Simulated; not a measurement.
# How the magnetic order of one Co layer on Ta(001) melts

One layer of Co on Ta(001), with two substrate layers in the cell. Classical Heisenberg spins (768 of them), simulated by Monte Carlo with exchange couplings computed with PBE.

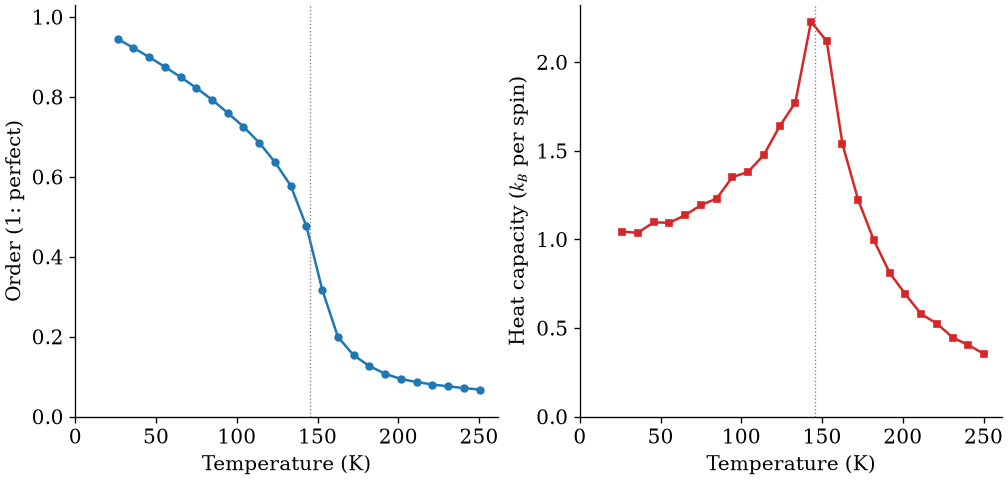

The heat capacity peaks near 145 K, where the antiferromagnetic order breaks down; the grid of temperatures makes this uncertain by some 10 K. Mean-field theory with the same couplings puts the transition at 229 K, about 60 % higher, because it leaves out the fluctuations of neighbouring spins. Couplings and temperature belong to the order that was computed; the real material may order differently. Above the peak a little order remains because the simulated piece of crystal is finite, and the scatter of the points is statistical. Towards low temperature the heat capacity tends to one k_B per spin, not to zero: the spins are classical vectors. An easy axis is included, which keeps the order of thin layers alive above zero temperature.

This is a model film: the layers stand at the distances of touching spheres on the lattice of the substrate and weren't relaxed.

Measured cost: 17 min on 4 threads of Arm Neoverse V1, shared host (SCF, exchange couplings and bands, from a saved state, PBE, spin-polarised, Ta2Co, 6 atoms, k-mesh 6×12×1, cutoff 420 eV). The earlier runs whose files it reads are not counted.
